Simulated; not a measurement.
# Ta3W: structure types compared, part 3 of 4

2 trial structures of Ta3W are relaxed, then compared.

DFT PBE, scalar-relativistic, plane waves, PAW. Earlier steps stand in the parts before.

### 4 Relaxing cell and atoms (candidate A)

input.yaml reads:

```yaml
crystal:
  lattice:
    - [-1.9457840548, 1.9457840548, 4.7543032565]
    - [1.9457840548, -1.9457840548, 4.7543032565]
    - [1.9457840548, 1.9457840548, -4.7543032565]
  atoms:
    - { symbol: Ta, position: [0.5, 0.5, 0.0] }
    - { symbol: Ta, position: [0.25, 0.75, 0.5] }
    - { symbol: Ta, position: [0.75, 0.25, 0.5] }
    - { symbol: W, position: [0.0, 0.0, 0.0] }
basis:
  ecutwfc: 420
kpoints:
  mp_grid: { grid: [16, 16, 16] }
hamiltonian:
  xc: pbe
scf:
  occupations: { method: gaussian, width: 0.1 }
output:
  forces: true
  stress: true
  eigenvalues: true
relax:
  adjacent_minimum: "off"
  f_tol: 0.01
  max_steps: 80
  cell: { stress_tol: 0.05 }
```

What it wrote:

```text
Warning: RAYON_NUM_THREADS=1 ignored (pool sized by the plan → 1); use --threads N
Engine: dft, x86_64-unknown-linux-gnu
Pseudopotentials: kind: paw
Pseudopotential: Ta, paw, valence charge 13, recommended cutoff 420 eV (normal), Ta.paw
Pseudopotential: W, paw, valence charge 14, recommended cutoff 420 eV (normal), W.paw
Functional definition: PBE
  parameter kappa = 0.804
  parameter beta = 0.06672455060314922
  exchange = pbe_x(kappa = kappa, mu = beta*pi^2/3)
  correlation = pbe_c(beta = beta)
Crystal: 4 atoms, lattice volume = 72.001 Å³
Basis set: ecut = 420 eV, 1387 PW (Γ), exchange–correlation on 80×80×80 points (8 copies of the dense FFT grid, shifted against one another)
Bands: 32, of which v1, the nominal top of the filled ones, is band 27 counted from 1 (26 counted from 0)
Symmetry: 16 space group operations
Space group: I4/mmm (ITA 139), of the structure as read, at distance tolerance 4.2e-5 Å
k-points: 349 of 4096
Non-local potential: Ta, projectors of the file, l = 0: 3, l = 1: 2, l = 2: 2, l = 3: 1
Non-local potential: W, projectors of the file, l = 0: 3, l = 1: 2, l = 2: 2, l = 3: 1
PAW form: soft (Blöchl's): semilocal exchange-correlation on the pseudo side does not see the compensation charge
PAW one-centre angular grid: Ta, 590 points (default); XC on 64 Gauss nodes
PAW one-centre angular grid: W, 590 points (default); XC on 64 Gauss nodes
Initial density: superposition of atomic densities (neutral atoms: chi_scale 0, normalization atom), corrected by the library's trained network
Initial wavefunctions: pseudopotential atomic-orbital guess
Functional: x = pbe(κ = 0.804, μ = 0.2195149727645171), c = pbe(β = 0.06672455060314922)
SCF iter   1: F=—  HF=-40180.847825 eV  |F-HF|=—  |Δ(HF+E_count)|=         —  Δρ=9.51e-3  dr2=5.05e-2  ethr=1.77e-3  ⟨swp⟩=4.2  Hψ=44270  notcnv=0
preconditioner: auto → Kerker (q_TF=auto, 2.592 Å⁻¹)  [metal: Δε(μ)=0.008 eV  Ē_g=4.154 eV  σ=0.100 eV  W_gap=0.05  n_scr=22 (ndim 8)  ℏωp=20.1 eV  f_vac=0.000  D(μ)=3.79/eV (n_scr^D=32)]
SCF iter   2: F=—  HF=-40180.841295 eV  |F-HF|=—  |Δ(HF+E_count)|=   6.53e-3  Δρ=5.44e-3  dr2=1.53e-2  ethr=9.52e-5  ⟨swp⟩=1.0  Hψ=13960  notcnv=0  defer=1
SCF iter   3: F=—  HF=-40180.838268 eV  |F-HF|=—  |Δ(HF+E_count)|=   3.03e-3  Δρ=5.49e-4  dr2=1.74e-4  ethr=2.89e-5  ⟨swp⟩=2.1  Hψ=12751  notcnv=0  defer=1
SCF iter   4: F=—  HF=-40180.838249 eV  |F-HF|=—  |Δ(HF+E_count)|=   1.92e-5  Δρ=8.97e-5  dr2=2.63e-6  ethr=3.28e-7  ⟨swp⟩=2.1  Hψ=14493  notcnv=0  defer=1
SCF iter   5: F=—  HF=-40180.838250 eV  |F-HF|=—  |Δ(HF+E_count)|=   9.16e-7  Δρ=1.22e-5  dr2=9.11e-8  ethr=4.97e-9  ⟨swp⟩=2.9  Hψ=19390  notcnv=0  defer=1
SCF iter   6: F=-40180.838250 eV  HF=-40180.838250 eV  |F-HF|=7.57e-10  |Δ(HF+E_count)|=   3.22e-9  Δρ=2.19e-6  dr2=3.02e-9  ethr=1.72e-10  ⟨swp⟩=5.3  Hψ=40807  notcnv=0
SCF 1 converged in 6 iterations: F = -40180.838250 eV  dr2 = 3.02e-9
relax step   1: F+E_penalty+E_count = -40180.83825014 eV  Δ(F+E_penalty+E_count) = +0.000e0 eV  max|allowed force component| = 2.168e-18 eV/Å  Δτ_max = 0.0000 Å  P = -0.034 GPa  Ω = 72.001 Å³  (6 SCF iters, dr2 threshold 1.00e-7 eV, accepted)
Crystal: 4 atoms, lattice volume = 72.220 Å³
Basis set: ecut = 420 eV, 1405 PW (Γ), exchange–correlation on 80×80×80 points (8 copies of the dense FFT grid, shifted against one another)
Initial density: handed on by an earlier stage of this run
Initial wavefunctions: those handed on with the density
iter 1 solved again at ethr=1.88e-6 eV; its pass at ethr=3.10e-3 eV (dr2=9.99e-4 eV) is discarded
SCF iter   1: F=—  HF=-40180.837005 eV  |F-HF|=—  |Δ(HF+E_count)|=         —  Δρ=1.16e-3  dr2=1.14e-3  ethr=1.88e-6  ⟨swp⟩=2.8  Hψ=62990  notcnv=0
preconditioner: auto → Kerker (q_TF=auto, 2.591 Å⁻¹)  [metal: Δε(μ)=0.002 eV  Ē_g=4.170 eV  σ=0.100 eV  W_gap=0.01  n_scr=22 (ndim 8)  ℏωp=20.0 eV  f_vac=0.000  D(μ)=3.65/eV (n_scr^D=32)]
SCF iter   2: F=—  HF=-40180.836839 eV  |F-HF|=—  |Δ(HF+E_count)|=   1.66e-4  Δρ=6.49e-4  dr2=3.12e-4  ethr=1.88e-6  ⟨swp⟩=1.2  Hψ=11227  notcnv=0
SCF iter   3: F=—  HF=-40180.836767 eV  |F-HF|=—  |Δ(HF+E_count)|=   7.25e-5  Δρ=9.11e-5  dr2=5.49e-6  ethr=5.89e-7  ⟨swp⟩=2.0  Hψ=13558  notcnv=0
iter 4 did not close the SCF: its close was put off for the readings that it lacked (scf_convergence_deferred on its scf_iter line)
SCF iter   4: F=-40180.836765 eV  HF=-40180.836765 eV  |F-HF|=9.46e-8  |Δ(HF+E_count)|=   1.40e-6  Δρ=1.82e-5  dr2=2.13e-7  ethr=1.04e-8  ⟨swp⟩=2.1  Hψ=14096  notcnv=0
iter 5 did not close the SCF: its close was put off for the readings that it lacked (scf_convergence_deferred on its scf_iter line)
SCF iter   5: F=-40180.836765 eV  HF=-40180.836765 eV  |F-HF|=1.46e-10  |Δ(HF+E_count)|=   2.76e-8  Δρ=2.46e-6  dr2=3.01e-9  ethr=4.02e-10  ⟨swp⟩=2.0  Hψ=14226  notcnv=0
SCF iter   6: F=-40180.836765 eV  HF=-40180.836765 eV  |F-HF|=5.09e-11  |Δ(HF+E_count)|=  1.38e-10  Δρ=4.87e-7  dr2=1.45e-10  ethr=5.68e-12  ⟨swp⟩=1.2  Hψ=31045  notcnv=0
SCF 2 converged in 6 iterations: F = -40180.836765 eV  dr2 = 1.45e-10
relax step   2: F+E_penalty+E_count = -40180.83676512 eV  Δ(F+E_penalty+E_count) = +1.485e-3 eV  max|allowed force component| = 4.337e-19 eV/Å  Δτ_max = 0.0000 Å  P = -0.607 GPa  Ω = 72.220 Å³  energy of the carried Pulay correction = -9.589e-5 eV  (6 SCF iters, dr2 threshold 4.00e-7 eV, rejected (line search))
Crystal: 4 atoms, lattice volume = 72.013 Å³
iter 1 solved again at ethr=9.32e-7 eV; its pass at ethr=3.10e-3 eV (dr2=4.94e-4 eV) is discarded
SCF iter   1: F=—  HF=-40180.838767 eV  |F-HF|=—  |Δ(HF+E_count)|=         —  Δρ=7.76e-4  dr2=5.18e-4  ethr=9.32e-7  ⟨swp⟩=2.4  Hψ=63328  notcnv=0
preconditioner: auto → Kerker (q_TF=auto, 2.592 Å⁻¹)  [metal: Δε(μ)=0.005 eV  Ē_g=4.167 eV  σ=0.100 eV  W_gap=0.03  n_scr=22 (ndim 8)  ℏωp=20.1 eV  f_vac=0.000  D(μ)=3.72/eV (n_scr^D=32)]
SCF iter   2: F=—  HF=-40180.838694 eV  |F-HF|=—  |Δ(HF+E_count)|=   7.32e-5  Δρ=4.33e-4  dr2=1.42e-4  ethr=9.32e-7  ⟨swp⟩=1.1  Hψ=11196  notcnv=0
SCF iter   3: F=—  HF=-40180.838664 eV  |F-HF|=—  |Δ(HF+E_count)|=   3.03e-5  Δρ=5.83e-5  dr2=2.07e-6  ethr=2.68e-7  ⟨swp⟩=2.1  Hψ=13838  notcnv=0
SCF iter   4: F=—  HF=-40180.838663 eV  |F-HF|=—  |Δ(HF+E_count)|=   6.42e-7  Δρ=9.88e-6  dr2=5.77e-8  ethr=3.91e-9  ⟨swp⟩=2.1  Hψ=14825  notcnv=0
SCF iter   5: F=—  HF=-40180.838663 eV  |F-HF|=—  |Δ(HF+E_count)|=   5.12e-9  Δρ=1.41e-6  dr2=1.19e-9  ethr=1.09e-10  ⟨swp⟩=2.4  Hψ=15166  notcnv=0
SCF iter   6: F=—  HF=-40180.838663 eV  |F-HF|=—  |Δ(HF+E_count)|=  6.55e-11  Δρ=2.68e-7  dr2=4.20e-11  ethr=2.24e-12  ⟨swp⟩=2.1  Hψ=15024  notcnv=0
SCF iter   7: F=-40180.838663 eV  HF=-40180.838663 eV  |F-HF|=2.18e-11  |Δ(HF+E_count)|=    0.00e0  Δρ=4.42e-8  dr2=8.61e-13  ethr=1.00e-12  ⟨swp⟩=4.1  Hψ=35121  notcnv=0
SCF 3 converged in 7 iterations: F = -40180.838663 eV  dr2 = 8.61e-13
relax step   3: F+E_penalty+E_count = -40180.83866316 eV  Δ(F+E_penalty+E_count) = -4.130e-4 eV  max|allowed force component| = 5.855e-18 eV/Å  Δτ_max = 0.0000 Å  P = -0.049 GPa  Ω = 72.013 Å³  energy of the carried Pulay correction = -9.195e-6 eV  (7 SCF iters, accepted)
Crystal: 4 atoms, lattice volume = 71.998 Å³
iter 1 solved again at ethr=2.42e-9 eV; its pass at ethr=3.10e-3 eV (dr2=1.28e-6 eV) is discarded
SCF iter   1: F=—  HF=-40180.838671 eV  |F-HF|=—  |Δ(HF+E_count)|=         —  Δρ=2.68e-5  dr2=1.36e-6  ethr=2.42e-9  ⟨swp⟩=2.0  Hψ=55482  notcnv=0
preconditioner: auto → Kerker (q_TF=auto, 2.592 Å⁻¹)  [metal: Δε(μ)=0.006 eV  Ē_g=4.168 eV  σ=0.100 eV  W_gap=0.04  n_scr=22 (ndim 8)  ℏωp=20.1 eV  f_vac=0.000  D(μ)=3.72/eV (n_scr^D=32)]
SCF iter   2: F=—  HF=-40180.838672 eV  |F-HF|=—  |Δ(HF+E_count)|=   6.59e-7  Δρ=1.36e-5  dr2=3.17e-7  ethr=2.42e-9  ⟨swp⟩=1.1  Hψ=11213  notcnv=0
iter 3 did not close the SCF: its close was put off for the readings that it lacked (scf_convergence_deferred on its scf_iter line)
SCF iter   3: F=-40180.838672 eV  HF=-40180.838672 eV  |F-HF|=3.17e-9  |Δ(HF+E_count)|=   4.97e-8  Δρ=2.09e-6  dr2=4.81e-9  ethr=5.98e-10  ⟨swp⟩=1.8  Hψ=12388  notcnv=0
iter 4 did not close the SCF: its close was put off for the readings that it lacked (scf_convergence_deferred on its scf_iter line)
SCF iter   4: F=-40180.838672 eV  HF=-40180.838672 eV  |F-HF|=3.64e-11  |Δ(HF+E_count)|=   1.48e-9  Δρ=3.90e-7  dr2=1.07e-10  ethr=9.08e-12  ⟨swp⟩=2.0  Hψ=14021  notcnv=0
iter 5 did not close the SCF: its close was put off for the readings that it lacked (scf_convergence_deferred on its scf_iter line)
SCF iter   5: F=-40180.838672 eV  HF=-40180.838672 eV  |F-HF|=0.00e0  |Δ(HF+E_count)|=  7.28e-12  Δρ=7.48e-8  dr2=4.72e-12  ethr=1.00e-12  ⟨swp⟩=1.1  Hψ=11233  notcnv=0
SCF iter   6: F=-40180.838672 eV  HF=-40180.838672 eV  |F-HF|=0.00e0  |Δ(HF+E_count)|=  7.28e-12  Δρ=1.97e-8  dr2=3.14e-13  ethr=1.00e-12  ⟨swp⟩=1.8  Hψ=24787  notcnv=0
SCF 4 converged in 6 iterations: F = -40180.838672 eV  dr2 = 3.14e-13
relax step   4: F+E_penalty+E_count = -40180.83867188 eV  Δ(F+E_penalty+E_count) = -8.717e-6 eV  max|allowed force component| = 6.505e-19 eV/Å  Δτ_max = 0.0000 Å  P = -0.003 GPa  Ω = 71.998 Å³  energy of the carried Pulay correction = -3.609e-6 eV  (6 SCF iters, dr2 threshold 8.92e-9 eV, accepted)
Initial wavefunctions: pseudopotential atomic-orbital guess (no wavefunctions were taken with the density)
iter 1 solved again at ethr=2.75e-9 eV; its pass at ethr=3.10e-3 eV (dr2=1.46e-6 eV) is discarded
SCF iter   1: F=—  HF=-40180.838674 eV  |F-HF|=—  |Δ(HF+E_count)|=         —  Δρ=5.12e-6  dr2=1.93e-9  ethr=2.75e-9  ⟨swp⟩=4.1  Hψ=81152  notcnv=0
SCF iter   2: F=—  HF=-40180.838674 eV  |F-HF|=—  |Δ(HF+E_count)|=   8.55e-7  Δρ=2.71e-6  dr2=5.35e-10  ethr=3.64e-12  ⟨swp⟩=2.3  Hψ=19813  notcnv=0
iter 3 did not close the SCF: its close was put off for the readings that it lacked (scf_convergence_deferred on its scf_iter line)
SCF iter   3: F=-40180.838674 eV  HF=-40180.838674 eV  |F-HF|=7.28e-12  |Δ(HF+E_count)|=   1.03e-9  Δρ=1.04e-7  dr2=2.25e-12  ethr=1.01e-12  ⟨swp⟩=2.0  Hψ=18314  notcnv=0
iter 4 did not close the SCF: its close was put off for the readings that it lacked (scf_convergence_deferred on its scf_iter line)
SCF iter   4: F=-40180.838674 eV  HF=-40180.838674 eV  |F-HF|=2.18e-11  |Δ(HF+E_count)|=  2.18e-11  Δρ=1.91e-8  dr2=9.42e-14  ethr=1.00e-12  ⟨swp⟩=1.0  Hψ=11168  notcnv=0
iter 5 did not close the SCF: its close was put off for the readings that it lacked (scf_convergence_deferred on its scf_iter line)
SCF iter   5: F=-40180.838674 eV  HF=-40180.838674 eV  |F-HF|=2.18e-11  |Δ(HF+E_count)|=    0.00e0  Δρ=3.03e-9  dr2=4.76e-15  ethr=1.00e-12  ⟨swp⟩=1.0  Hψ=11168  notcnv=0
iter 6 did not close the SCF: its close was put off for the readings that it lacked (scf_convergence_deferred on its scf_iter line)
SCF iter   6: F=-40180.838674 eV  HF=-40180.838674 eV  |F-HF|=7.28e-12  |Δ(HF+E_count)|=  7.28e-12  Δρ=6.24e-10  dr2=3.89e-16  ethr=1.00e-12  ⟨swp⟩=1.0  Hψ=11168  notcnv=0
SCF iter   7: F=-40180.838674 eV  HF=-40180.838674 eV  |F-HF|=1.46e-11  |Δ(HF+E_count)|=  7.28e-12  Δρ=1.08e-10  dr2=1.05e-17  ethr=1.00e-12  ⟨swp⟩=1.0  Hψ=23732  notcnv=0
SCF 5 converged in 7 iterations: F = -40180.838674 eV  dr2 = 1.05e-17
relax step   5: F+E_penalty+E_count = -40180.83867450 eV  Δ(F+E_penalty+E_count) = -2.623e-6 eV  max|allowed force component| = 1.301e-18 eV/Å  Δτ_max = 0.0000 Å  P = -0.003 GPa  Ω = 71.998 Å³  stress off target by 4.08e-3 GPa  SCF on the basis re-selected at this cell (its energy is not comparable with the rows above)  (7 SCF iters)
basis re-selected at this cell: Δ(F+E_penalty+E_count) = -2.623e-6 eV, ΔP = +0.000 GPa vs the last step (what re-selecting the basis moved, of the pressure what is left beyond the Pulay correction that the steps carried, after the strain that the cell walked since its last selection, with what the two solves' SCF thresholds leave and, on support functions, any second-order correction that the steps lacked; it is no measure of the basis error at this ecutwfc). This SCF's stress stands 4.08e-3 GPa from its target on what of the cell is left free (relax.cell.stress_tol is 5.00e-2 GPa) and its largest allowed force component is 1.30e-18 eV/Å (relax.f_tol is 1.00e-2 eV/Å): within both
SCF converged after 7 iterations
Free energy (F): -40180.838674 eV
Harris-Foulkes:  -40180.838674 eV  (|F-HF|=1.46e-11)
Internal energy: -40180.820099 eV  (E = F + TS)
E sigma→0 (E₀):  -40180.829387 eV
Entropy (-TS):   -0.018576 eV (-4.644 meV/atom)
Fermi energy:    18.937652 eV
--- Per-component energies (eV) ---
  E_band       = -431.539642
  E_kinetic    = 1545.563464
  E_local      = -2355.402529  (includes V_loc(G=0)·N_el)
  E_nonlocal   = 45.798153
  E_hartree    = 822.966664
  E_xc         = -921.145101
  E_vxc        = -849.396025  (∫ρ·V_xc dr)
  E_paw        = -33752.522473  (= ΣΔE_a)
  E_vpaw       = -464.036450  (= ΣTr[D̂ρ^β])
  E_aug_tail   = 0.000415  (compensation charges beyond the density's cutoff)
  E_ewald      = -5566.078693
  E_smearing   = -0.018576  (= −TS)
  E_closure    = 0.000000  (closes the sum)
  Σ components = -40180.838674   (vs F -40180.838674, Δ=0.00e0)
--- Forces (eV/Å), atoms counted from 1 ---
  atom   1  Ta     0.00000000     0.00000000     0.00000000
  atom   2  Ta     0.00000000     0.00000000     0.00000000
  atom   3  Ta     0.00000000    -0.00000000     0.00000000
  atom   4  W      0.00000000    -0.00000000     0.00000000
  max |Σ_I F_I| component: 1.73e-18 eV/Å
--- Stress (GPa, compression-positive) ---
       -0.004085      -0.000000       0.000000
       -0.000000      -0.004085       0.000000
        0.000000      -0.000000      -0.002204
  P = ⅓ Tr σ = -0.0035 GPa (-0.035 kbar)
--- Band table (eV; the first three rows and the last of 349) ---
  k-point 0: bands = ["-54.4545", "-48.4005", "-48.3415", "-48.1976", "-18.7517", "-18.7517", "-18.7134", "-15.3314", "-15.3314", "-15.2287", "-14.8760", "-14.8760", "-14.6855", "-14.6038", "-14.3286", "-14.3286", "10.7371", "14.1259", "15.1758", "15.3764", "15.5901", "17.6135", "17.6135", "17.6384", "17.9537", "17.9537", "19.7389", "19.8229", "20.4356", "20.5203", "20.5203", "20.8046"]
  k-point 1: bands = ["-54.4544", "-48.3990", "-48.3399", "-48.2007", "-18.7536", "-18.7464", "-18.7127", "-15.3468", "-15.2925", "-15.2127", "-14.8878", "-14.8833", "-14.6823", "-14.6062", "-14.3758", "-14.3251", "10.8615", "14.2480", "15.2771", "15.4819", "15.6878", "17.4037", "17.6736", "17.7044", "17.7385", "18.0502", "19.6239", "19.8409", "20.3226", "20.5472", "20.6420", "21.0218"]
  k-point 2: bands = ["-54.4542", "-48.3953", "-48.3348", "-48.2095", "-18.7591", "-18.7342", "-18.7107", "-15.3802", "-15.1805", "-15.1767", "-14.9165", "-14.9029", "-14.6742", "-14.6140", "-14.5081", "-14.3152", "11.2211", "14.5721", "15.5770", "15.7939", "15.9921", "16.9079", "17.0815", "17.9646", "17.9974", "18.3332", "19.1366", "19.8055", "20.0739", "20.6709", "21.0258", "21.4173"]
  k-point 348: bands = ["-54.4544", "-48.3806", "-48.3618", "-48.1976", "-18.7542", "-18.7542", "-18.6964", "-15.3503", "-15.3503", "-14.9580", "-14.9164", "-14.8390", "-14.8390", "-14.6819", "-14.3406", "-14.3406", "12.8308", "12.9982", "14.3627", "14.4610", "15.5574", "15.5574", "16.2920", "16.7011", "18.0091", "18.3734", "21.8348", "21.8348", "22.6048", "22.6048", "23.4208", "23.4208"]
--- Relaxed structure (4 steps of the walk, 3 accepted, 1 SCFs on fresh bases) ---
  F+E_penalty+E_count = -40180.83867450 eV   max|allowed force component| = 1.301e-18 eV/Å   (the final SCF, on the basis selected at the relaxed cell)
  cell:  # Å, volume = 71.9976 Å³
    - [-1.9434459325259124, 1.9434459325259124, 4.765548800828394]
    - [1.9434459325259124, -1.9434459325259124, 4.765548800828394]
    - [1.9434459325259124, 1.9434459325259124, -4.765548800828394]
  atoms:
    - { symbol: Ta, position: [0.5, 0.5, 1.80855199971268e-36] }
    - { symbol: Ta, position: [0.24999999999999997, 0.7500000000000001, 0.5000000000000001] }
    - { symbol: Ta, position: [0.7500000000000001, 0.24999999999999997, 0.5000000000000001] }
    - { symbol: W, position: [-3.870231816250616e-36, -5.8275927511749614e-36, -2.10235063380763e-36] }
```

Wall time 99 s (1 thread of an x86-64 CPU, shared host); peak memory 0.97 GiB.

Step by step:

```csv
step,E - E(step 1) (eV/cell),largest force component (eV/Å),pressure (GPa),volume (Å³)
1,0.0000,0.0000,-0.03,72.00
2,0.0015,0.0000,-0.61,72.22
3,-0.0004,0.0000,-0.05,72.01
4,-0.0004,0.0000,0.00,72.00
5,-0.0004,0.0000,0.00,72.00
```

Step 1 is the start. Step 5 repeats the geometry before it on a plane-wave basis chosen anew for that cell, so its energy need not be comparable with the rows above. The walk judges its steps with a correction for the finite basis (Pulay term) that this column leaves out, so accepted steps can climb here and lower ones be refused.

Lengths and angles in the start's conventional setting:

|  | before | after | change |
| --- | --- | --- | --- |
| a (Å) | 3.892 | 3.887 | -0.1 % |
| b (Å) | 3.892 | 3.887 | -0.1 % |
| c (Å) | 9.509 | 9.531 | +0.2 % |
| volume (Å³/atom) | 18.00 | 18.00 | 0.0 % |
| shortest distance (Å) | 2.752 | 2.748 | -0.1 % |
| space group (0.01 Å) | I4/mmm | I4/mmm | same |

Forces and stress were held to the start's 16 operations: a distortion of lower symmetry was not tested.

### 5 Candidate B: A15 type (Pm-3n, No. 223)

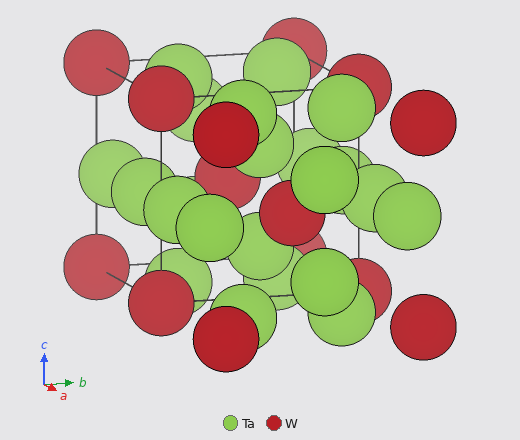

The start of candidate B, seen slightly off an axis (tantalum green, tungsten red); 2×1×1 cells, with atoms on the faces drawn twice.

```cif
data_structure
_symmetry_space_group_name_H-M 'Pm-3n'
_symmetry_Int_Tables_number 223
_cell_length_a 5.2190
_cell_length_b 5.2190
_cell_length_c 5.2190
_cell_angle_alpha 90.000
_cell_angle_beta 90.000
_cell_angle_gamma 90.000
_cell_volume 142.16
loop_
_atom_site_label
_atom_site_type_symbol
_atom_site_symmetry_multiplicity
_atom_site_Wyckoff_symbol
_atom_site_fract_x
_atom_site_fract_y
_atom_site_fract_z
_atom_site_occupancy
Ta1 Ta 6 c 0.00000 0.50000 0.25000 1
W1 W 2 a 0.00000 0.00000 0.00000 1
```

### 6 A first look at the start (candidate B)

input.yaml reads:

```yaml
crystal:
  lattice:
    - [5.2190477639, 0.0, 0.0]
    - [0.0, 5.2190477639, 0.0]
    - [0.0, 0.0, 5.2190477639]
  atoms:
    - { symbol: Ta, position: [0.0, 0.5, 0.25] }
    - { symbol: Ta, position: [0.0, 0.5, 0.75] }
    - { symbol: Ta, position: [0.25, 0.0, 0.5] }
    - { symbol: Ta, position: [0.75, 0.0, 0.5] }
    - { symbol: Ta, position: [0.5, 0.75, 0.0] }
    - { symbol: Ta, position: [0.5, 0.25, 0.0] }
    - { symbol: W, position: [0.0, 0.0, 0.0] }
    - { symbol: W, position: [0.5, 0.5, 0.5] }
basis:
  ecutwfc: 420
kpoints:
  mp_grid: { grid: [4, 4, 4] }
hamiltonian:
  xc: pbe
scf:
  occupations: { method: gaussian, width: 0.1 }
  lower_state_search: "off"
output:
  forces: true
  stress: true
  eigenvalues: true
```

What it wrote, cut to the lines that bear on the results:

```text
[...]
SCF converged after 6 iterations
Free energy (F): -80362.993732 eV
[...]
E sigma→0 (E₀):  -80362.967575 eV
Entropy (-TS):   -0.052313 eV (-6.539 meV/atom)
Fermi energy:    19.072058 eV
[...]
--- Forces (eV/Å), atoms counted from 1 ---
  atom   1  Ta     0.00000000     0.00000000     0.00000000
  atom   2  Ta     0.00000000    -0.00000000    -0.00000000
  atom   3  Ta     0.00000000     0.00000000     0.00000000
[...]
  atom   5  Ta    -0.00000000     0.00000000     0.00000000
  atom   6  Ta     0.00000000    -0.00000000     0.00000000
  atom   7  W      0.00000000    -0.00000000    -0.00000000
  atom   8  W      0.00000000    -0.00000000     0.00000000
[...]
--- Stress (GPa, compression-positive) ---
        3.064758       0.000000       0.000000
        0.000000       3.064758       0.000000
       -0.000000       0.000000       3.064758
  P = ⅓ Tr σ = 3.0648 GPa (30.648 kbar)
--- Band table (eV; the first three rows and the last of 10) ---
[...]
```

It took 2.5 s on 1 thread of an x86-64 CPU, shared host; peak memory 0.55 GiB.

Read-out: pressure 3.1 GPa, largest force 0.00 eV/Å, gap on this mesh none (metal). By this gap the next run takes a mesh of 8×8×8.

(Part 3 of 4 ends here.)
